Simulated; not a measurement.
# Simulated STM of Ir(100)-(3x1) missing row, part 2 of 3

Aim: Tersoff-Hamann images and vacuum spectra of Ir(100)-(3x1) missing row.

Plane-wave DFT, PBE, built-in PAW (the session's first sound run).

So far, work function, upper face (eV): step 2 (relaxing the slab) 5.25.

## 3. Band densities for the images

This step: plane-wave DFT, PBE, built-in PAW; Tersoff-Hamann images.

In the Tersoff-Hamann model the current follows the density of the states between the Fermi level and the bias, at the tip's place. That density is a faint tail, so the mesh is dense, empty bands are added and converged tightly, and narrow windows give the spectrum.

Contents of input.yaml:

```yaml
crystal:
  lattice:
    - [8.1458701193, 0.0, 0.0]
    - [0.0, 2.7152900398, 0.0]
    - [0.0, 0.0, 22.76]
  atoms:
    - { symbol: Ir, position: [0.1666666667, 0.5, 0.3734622144] }
    - { symbol: Ir, position: [0.5000000017, 0.5, 0.3734622144] }
    - { symbol: Ir, position: [0.8333333317, 0.5, 0.3734622144] }
    - { symbol: Ir, position: [1.7e-09, 0.0, 0.4578207381] }
    - { symbol: Ir, position: [0.3333333317, 0.0, 0.4578207381] }
    - { symbol: Ir, position: [0.6666666667, 0.0, 0.4578207381] }
    - { symbol: Ir, position: [0.1666666667, 0.5, 0.5402425269] }
    - { symbol: Ir, position: [0.5067820634, 0.5, 0.545267178] }
    - { symbol: Ir, position: [0.8265512699, 0.5, 0.545267178] }
    - { symbol: Ir, position: [0.0038448842, 0.0, 0.6216137125] }
    - { symbol: Ir, position: [0.3294884491, 0.0, 0.6216137125] }
kpoints:
  mp_grid: { grid: [8, 22, 1] }
hamiltonian:
  xc: pbe
scf:
  occupations: { method: fermi_dirac, width: 0.05 }
  convergence: { dr2_threshold: 1.0e-09 }
  n_extra_bands: 23
efield:
  axis: 3
  dipole_correction: true
  ramp_position: 0.97
  ramp_width: 0.06
output:
  band_densities:
    - { e_range: [-0.05, 0] }
    - { e_range: [-0.4, 0] }
    - { e_range: [-1.2, 0] }
    - { e_range: [0, 0.05] }
    - { e_range: [0, 0.4] }
    - { e_range: [0, 1.2] }
    - { e_range: [-2.0, -1.8] }
    - { e_range: [-1.8, -1.6] }
    - { e_range: [-1.6, -1.4] }
    - { e_range: [-1.4, -1.2] }
    - { e_range: [-1.2, -1.0] }
    - { e_range: [-1.0, -0.8] }
    - { e_range: [-0.8, -0.6] }
    - { e_range: [-0.6, -0.4] }
    - { e_range: [-0.4, -0.2] }
    - { e_range: [-0.2, 0.0] }
    - { e_range: [0.0, 0.2] }
    - { e_range: [0.2, 0.4] }
    - { e_range: [0.4, 0.6] }
    - { e_range: [0.6, 0.8] }
    - { e_range: [0.8, 1.0] }
    - { e_range: [1.0, 1.2] }
    - { e_range: [1.2, 1.4] }
    - { e_range: [1.4, 1.6] }
    - { e_range: [1.6, 1.8] }
    - { e_range: [1.8, 2.0] }
  band_residual_tolerance: 0.0001
  dos: { projected: true, e_range: [-5, 4] }
  write_potential: true
  write_density: true
  volumetric_format: npy
```

Command:

```
> dft run input.yaml --threads 4 --pin off --max-ram 6144MiB --backend cpu --events-out ev --progress --plain --runs-dir out
```

Numbers of over 12 decimals in the logs are rounded to 6 here.

Output:

```text
[...]
Crystal: 11 atoms, lattice volume = 503.415 Å³
Basis set: ecut = 420 eV, 9935 PW (Γ)
Bands: 117, of which v1, the nominal top of the filled ones, is band 94 counted from 1 (93 counted from 0)
Symmetry: 4 space group operations
[...]
k-points: 60 of 176
[...]
SCF iter   1: F=—  HF=-131279.984547 eV  |F-HF|=—  |Δ(HF+E_count)|=         —  Δρ=7.56e-3  dr2=1.78e0  ethr=1.77e-3  p=0.016 e·Å  D=5.65e-3 V/Å  ΔV_dip=-0.13 eV  dr2_dipole=2.71e-1  V_vac-E_F(+/−)=5.04/5.17 eV  ⟨swp⟩=8.0  Hψ=30033  notcnv=0  defer=262
[...]
SCF iter  12: F=-131279.938592 eV  HF=-131279.938592 eV  |F-HF|=2.62e-10  |Δ(HF+E_count)|=   5.76e-9  Δρ=1.22e-7  dr2=8.75e-11  ethr=1.00e-12  p=0.033 e·Å  D=1.20e-2 V/Å  ΔV_dip=-0.27 eV  dr2_dipole=2.13e-12  V_vac-E_F(+/−)=5.26/5.53 eV  ⟨swp⟩=20.9  Hψ=26393  notcnv=0
SCF 1 converged in 12 iterations: F = -131279.938592 eV  dr2 = 8.75e-11
[...]
NSCF: frozen V_eff on 20 k-points
efield: sawtooth ramp at fractional position 0.9700 (kept from the solve that this one continues, or follows in the run), width 0.0600; the density the first Hamiltonian is built on has a dipole p = 0.033 e·Å; the dipole correction subtracts the counter field D = 1.20e-2 V/Å, which shifts the + side's vacuum level by -0.27 eV against the − side's; the planar-averaged density in the ramp window peaks in size at 2.2e-6 e/Å³
[...]
SCF converged after 12 iterations
Free energy (F): -131279.938592 eV
[...]
Internal energy: -131279.802506 eV  (E = F + TS)
E sigma→0 (E₀):  -131279.870549 eV
Entropy (-TS):   -0.136086 eV (-12.371 meV/atom)
Fermi energy:    4.202578 eV
Dipole field:    D = 0.011974 V/Å  (p = 0.033313 e·Å, saw-weighted, corrected)
Work function:   Φ+ = 5.2602 eV   Φ− = 5.5327 eV
[...]
--- Band table (eV; the first three rows and the last of 60) ---
  k-point 0: bands = [... 90 lower, 3.7493, 3.7811, 3.9447, 4.0083, 4.1337, 4.2586, 4.5121, 4.5479, ... 19 higher]
  k-point 1: bands = [... 90 lower, 3.7143, 3.8988, 3.9715, 3.9798, 4.1416, 4.2121, 4.3001, 4.5943, ... 19 higher]
  k-point 2: bands = [... 90 lower, 3.5463, 3.6970, 3.9667, 3.9863, 4.0930, 4.3097, 4.3427, 4.4396, ... 19 higher]
  k-point 59: bands = [... 90 lower, 4.5879, 4.7058, 4.9589, 4.9795, 5.2551, 5.4571, 5.7838, 5.9279, ... 19 higher]
--- Band densities, each state counted as filled ---
  window                                       electrons  max residual (eV)  cut levels
  e_range: [-0.05, 0]                           0.977273             4.3e-6           0
  e_range: [-0.4, 0]                            6.375000             4.3e-6           0
  e_range: [-1.2, 0]                           18.897727             4.3e-6           0
  e_range: [0, 0.05]                            0.693182             7.6e-6           0
  e_range: [0, 0.4]                             5.840909             4.7e-5           0
  e_range: [0, 1.2]                            17.022727             4.7e-5           0
  e_range: [-2, -1.8]                           2.727273             2.4e-6           0
  e_range: [-1.8, -1.6]                         3.227273             2.5e-6           0
  e_range: [-1.6, -1.4]                         2.840909             2.6e-6           0
  e_range: [-1.4, -1.2]                         2.704545             2.7e-6           0
  e_range: [-1.2, -1]                           2.511364             2.6e-6           0
  e_range: [-1, -0.8]                           3.772727             2.7e-6           0
  e_range: [-0.8, -0.6]                         3.102273             2.5e-6           0
  e_range: [-0.6, -0.4]                         3.136364             2.3e-6           0
  e_range: [-0.4, -0.2]                         2.954545             2.7e-6           0
  e_range: [-0.2, 0]                            3.420455             4.3e-6           0
  e_range: [0, 0.2]                             3.102273             3.5e-5           0
  e_range: [0.2, 0.4]                           2.738636             4.7e-5           0
  e_range: [0.4, 0.6]                           2.704545             4.3e-5           0
  e_range: [0.6, 0.8]                           2.556818             2.9e-5           0
  e_range: [0.8, 1]                             3.045455             2.4e-5           0
  e_range: [1, 1.2]                             2.875000             2.5e-5           0
  e_range: [1.2, 1.4]                           1.840909             2.1e-5           0
  e_range: [1.4, 1.6]                           1.011364             2.0e-5           0
  e_range: [1.6, 1.8]                           1.045455             2.7e-5           0
  e_range: [1.8, 2]                             0.590909             1.4e-5           0
```

It took 3.9 min on 4 threads of Arm Neoverse V1, shared host; peak memory 3.8 GiB.

This step gave:

| Property | Result |
| --- | --- |
| energy at zero smearing | -131279.8705 eV |
| work function, upper face | 5.260 eV |
| work function, lower face | 5.533 eV |
| dipole along the normal | 0.03331 e·Å |
| decay constant at -0.05 V | 1.265 Å⁻¹ |
| decay constant at -0.4 V | 1.287 Å⁻¹ |
| decay constant at -1.2 V | 1.303 Å⁻¹ |
| decay constant at +0.05 V | 1.237 Å⁻¹ |
| decay constant at +0.4 V | 1.224 Å⁻¹ |
| decay constant at +1.2 V | 1.164 Å⁻¹ |
| step between the vacuum levels | -0.2725 eV |

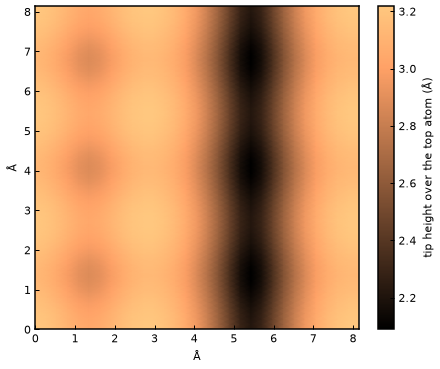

Tip height over the top atom over a1 and a2. Constant current at the density 1.540e-04 e/Å^3, sample bias +0.4 V. The cell is repeated, with its origin at the lower left corner.

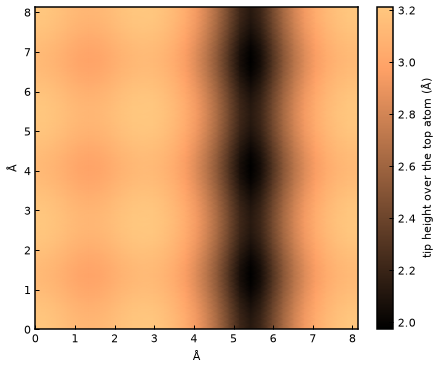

Tip height over the top atom over a1 and a2. Constant current at the density 4.521e-04 e/Å^3, sample bias +1.2 V. The cell is repeated, with its origin at the lower left corner.

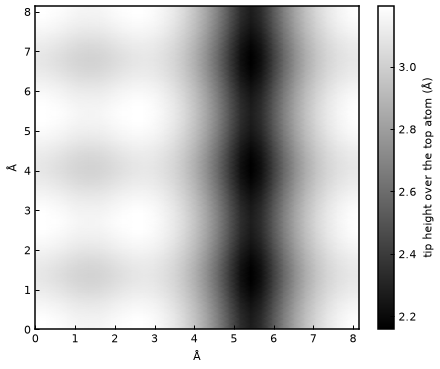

Tip height over the top atom over a1 and a2. Constant current at the density 2.193e-05 e/Å^3, sample bias -0.05 V. The cell is repeated, with its origin at the lower left corner.

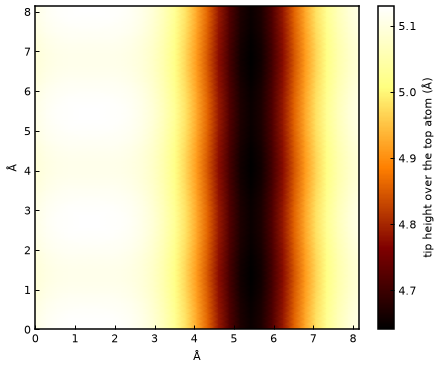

Tip height over the top atom over a1 and a2. Constant current at the density 1.396e-07 e/Å^3, sample bias -0.05 V. The cell is repeated, with its origin at the lower left corner.

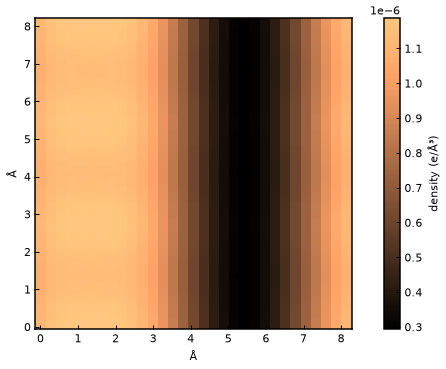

Density over a1 and a2. Constant height 5 Å over the top atom, sample bias -0.4 V. The cell is repeated, with its origin at the lower left corner.

Table of local density of states 4 A over the top atom by energy, zero at the Fermi level; values in e/(Å³ eV):

```
energy (eV)  mean over the cell  over Ir (atom 10)
      -1.90              3.0e-6             3.8e-6
      -1.70              6.9e-6             9.5e-6
      -1.50              5.8e-6             7.6e-6
      -1.30              6.1e-6             8.9e-6
      -1.10              1.4e-5             2.1e-5
      -0.90              4.3e-5             6.5e-5
      -0.70              2.2e-5             3.4e-5
      -0.50              3.3e-5             4.9e-5
      -0.30              2.5e-5             3.7e-5
      -0.10              3.0e-5             4.4e-5
      -0.03              3.5e-5             5.1e-5
       0.03              3.4e-5             5.1e-5
       0.10              3.7e-5             5.6e-5
       0.30              3.0e-5             4.3e-5
       0.50              3.2e-5             4.9e-5
       0.70              3.1e-5             4.5e-5
       0.90              5.7e-5             8.0e-5
       1.10              3.7e-5             5.1e-5
       1.30              3.5e-5             4.6e-5
       1.50              5.6e-5             7.7e-5
       1.70              5.4e-5             7.3e-5
       1.90              6.3e-5             8.9e-5
```

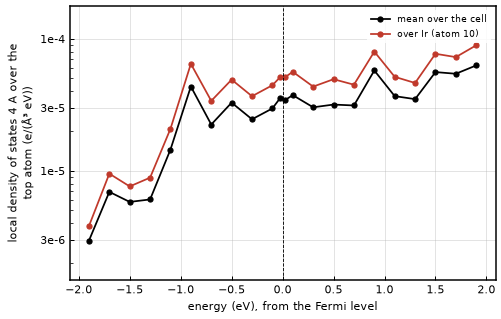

Local density of states 4 A over the top atom, plotted against energy.

States from 0 to 0.4 eV. Table of planar mean of the window's density by height over the top atom:

```
height over the top atom (Å)  planar mean of the window's density (e/Å³)
                        1.50                                     0.00551
                        1.75                                     0.00310
                        2.00                                     0.00171
                        2.25                                      9.4e-4
                        2.50                                      5.1e-4
                        2.75                                      2.8e-4
                        3.00                                      1.5e-4
                        3.25                                      8.4e-5
                        3.50                                      4.6e-5
                        3.75                                      2.5e-5
                        4.00                                      1.4e-5
                        4.25                                      7.3e-6
                        4.50                                      4.0e-6
                        4.75                                      2.1e-6
                        5.00                                      1.2e-6
                        5.25                                      6.2e-7
                        5.50                                      3.4e-7
                        5.75                                      1.8e-7
                        6.00                                      9.8e-8
                        6.25                                      5.3e-8
                        6.50                                      2.9e-8
                        6.75                                      1.6e-8
                        7.00                                      8.6e-9
```

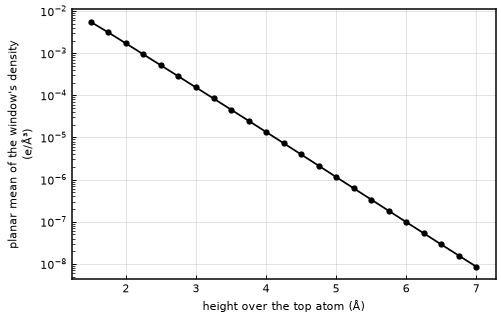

Planar mean of the window's density, plotted against height over the top atom.

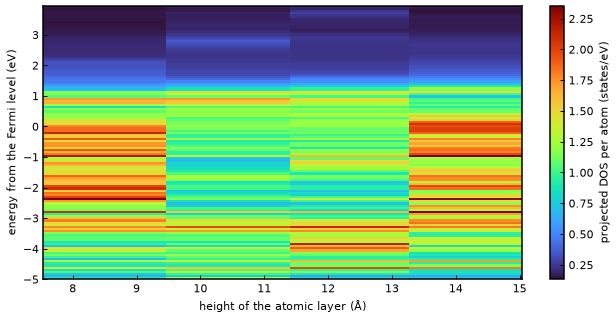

Projected DOS per atom over height of the atomic layer and energy from the Fermi level. Layers: Ir3 Ir3 Ir3 Ir2 from below.

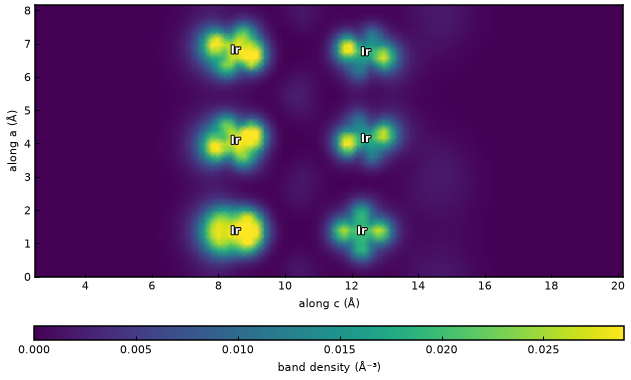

Band density in the ca plane at fractional y = 0.500, with atoms of Ir within 0.2 Å of it. The far vacuum is left out of the map.

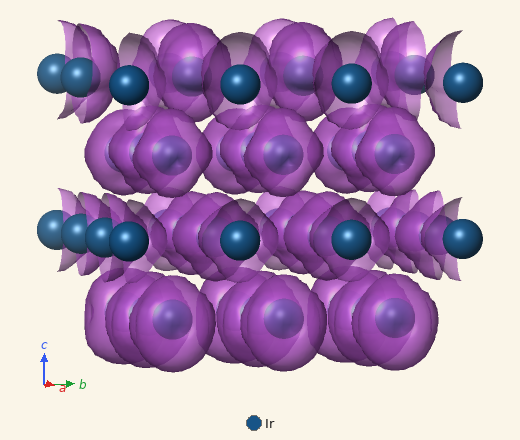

Surface of band density = 0.0064 Å⁻³, which holds about 70 % of the integral of its size. 1×3×1 cells are drawn.

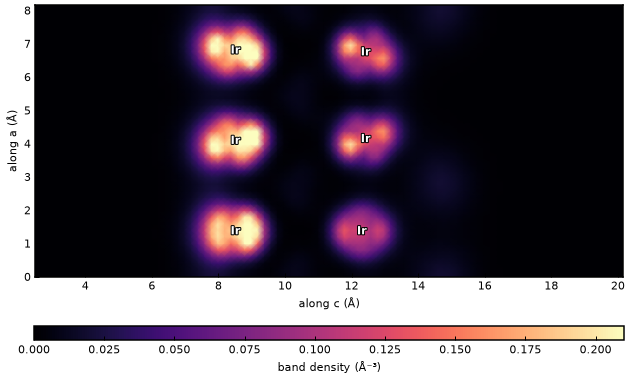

Band density in the ca plane at fractional y = 0.500, with atoms of Ir within 0.2 Å of it. The far vacuum is left out of the map.

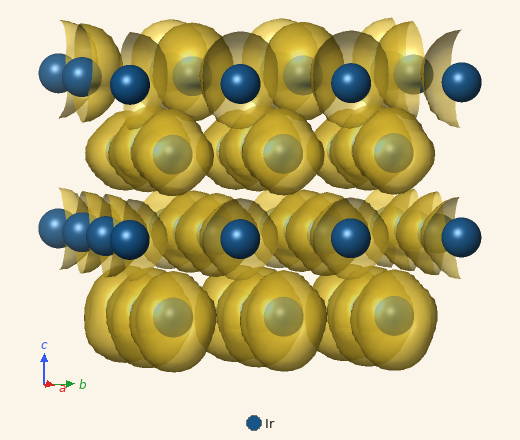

Surface of band density = 0.039 Å⁻³, which holds about 70 % of the integral of its size. 1×3×1 cells are drawn.

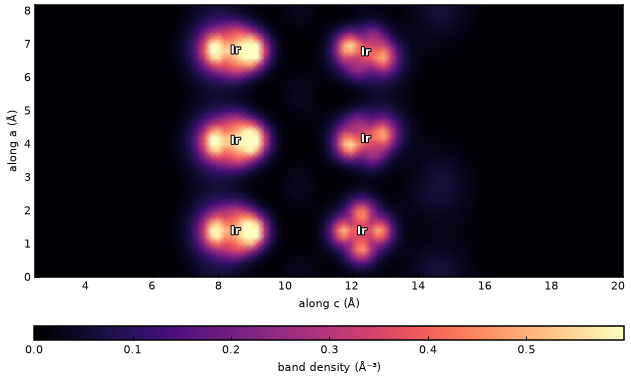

Band density in the ca plane at fractional y = 0.500, with atoms of Ir within 0.2 Å of it. The far vacuum is left out of the map.

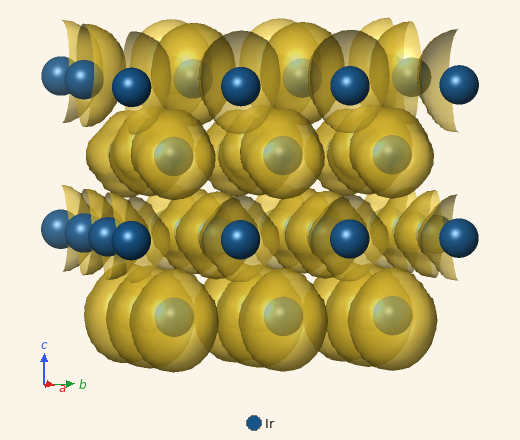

Surface of band density = 0.1 Å⁻³, which holds about 70 % of the integral of its size. 1×3×1 cells are drawn.

By hand: a state at energy E under a flat barrier decays with κ = 0.512 √(barrier in eV) Å⁻¹. For the window at +0.05 V the mean barrier is 5.26 − (+0.03) = 5.24 eV, so κ = 1.17 Å⁻¹ for states at the zone centre; the fit gives 1.24 Å⁻¹. It is larger, as for states with momentum along the surface, which decay faster.

Over the biases and setpoints the corrugation runs from 0.42 to 1.4 Å.

## 4. Another functional: hamiltonian.xc = "lda"

This step: plane-wave DFT, LDA, built-in PAW; Tersoff-Hamann images, but for the change named below.

The geometry is kept and the functional is LDA; other changes against the main runs: but for the change named below files.

input.yaml, the sections that differ from step 3:

```yaml
hamiltonian:
  xc: lda
output:
  band_densities: [{ e_range: [-0.4, 0] }, { e_range: [0, 0.4] }]
  write_potential: true
  write_density: true
  volumetric_format: npy
# crystal, kpoints, scf, efield: as in step 3
```

Output:

```text
[...]
Crystal: 11 atoms, lattice volume = 503.415 Å³
Basis set: ecut = 420 eV, 9935 PW (Γ)
Bands: 117, of which v1, the nominal top of the filled ones, is band 94 counted from 1 (93 counted from 0)
Symmetry: 4 space group operations
[...]
k-points: 60 of 176
[...]
SCF iter   1: F=—  HF=-128286.750395 eV  |F-HF|=—  |Δ(HF+E_count)|=         —  Δρ=7.80e-3  dr2=1.62e0  ethr=1.77e-3  p=0.016 e·Å  D=5.65e-3 V/Å  ΔV_dip=-0.13 eV  dr2_dipole=3.04e-1  V_vac-E_F(+/−)=5.38/5.51 eV  ⟨swp⟩=8.1  Hψ=30523  notcnv=0  defer=250
[...]
SCF iter  12: F=-128286.691770 eV  HF=-128286.691770 eV  |F-HF|=1.02e-10  |Δ(HF+E_count)|=   4.22e-9  Δρ=1.01e-7  dr2=8.53e-11  ethr=1.00e-12  p=0.034 e·Å  D=1.23e-2 V/Å  ΔV_dip=-0.28 eV  dr2_dipole=1.07e-11  V_vac-E_F(+/−)=5.61/5.89 eV  ⟨swp⟩=15.5  Hψ=22995  notcnv=0
SCF 1 converged in 12 iterations: F = -128286.691770 eV  dr2 = 8.53e-11
[...]
SCF converged after 12 iterations
Free energy (F): -128286.691770 eV
[...]
Internal energy: -128286.555621 eV  (E = F + TS)
E sigma→0 (E₀):  -128286.623695 eV
Entropy (-TS):   -0.136149 eV (-12.377 meV/atom)
Fermi energy:    3.850512 eV
Dipole field:    D = 0.012301 V/Å  (p = 0.034223 e·Å, saw-weighted, corrected)
Work function:   Φ+ = 5.6063 eV   Φ− = 5.8863 eV
[...]
--- Band table (eV; the first three rows and the last of 60) ---
  k-point 0: bands = [... 90 lower, 3.3916, 3.4249, 3.5944, 3.6574, 3.7817, 3.9019, 4.1597, 4.1962, ... 19 higher]
  k-point 1: bands = [... 90 lower, 3.3617, 3.5434, 3.6143, 3.6298, 3.7877, 3.8565, 3.9486, 4.2485, ... 19 higher]
  k-point 2: bands = [... 90 lower, 3.1886, 3.3458, 3.6164, 3.6350, 3.7430, 3.9544, 3.9868, 4.0910, ... 19 higher]
  k-point 59: bands = [... 90 lower, 4.2441, 4.3627, 4.6031, 4.6297, 4.8999, 5.0975, 5.4249, 5.5655, ... 19 higher]
--- Band densities, each state counted as filled ---
  window                                       electrons  max residual (eV)  cut levels
  e_range: [-0.4, 0]                            6.397727             5.0e-6           0
  e_range: [0, 0.4]                             5.863636             2.3e-5           0
```

The job ended after 2.7 min (4 threads; peak memory 3.8 GiB).

Numbers from this step:

```yaml
energy_at_zero_smearing: -128286.6237 eV
work_function_upper_face: 5.606 eV
work_function_lower_face: 5.886 eV
dipole_along_the_normal: 0.03422 e·Å
decay_constant_at_minus_0p4_v: 1.334 Å⁻¹
decay_constant_at_plus_0p4_v: 1.275 Å⁻¹
step_between_the_vacuum_levels: -0.2800 eV
```

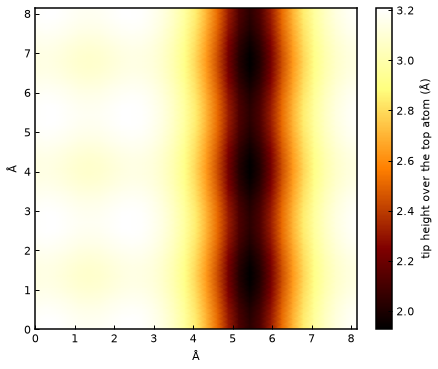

Tip height over the top atom over a1 and a2. Constant current at the density 1.338e-04 e/Å^3, sample bias -0.4 V. The cell is repeated, with its origin at the lower left corner.

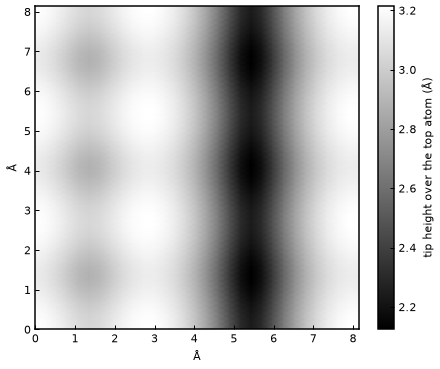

Tip height over the top atom over a1 and a2. Constant current at the density 1.420e-04 e/Å^3, sample bias +0.4 V. The cell is repeated, with its origin at the lower left corner.

The work function comes to 5.61 eV, +0.35 eV from the first level.

(Continued in part 3 of 3.)

[Logs are printed without paths, hosts, clocks, repeated set-up lines and the standing remarks that a program may print on its own settings, such as how far it seeks lower states.]

[Hosts, paths, dates, database ids (printed as entryN), source tags and the programs' standing remarks are cut or masked in the printed files.]
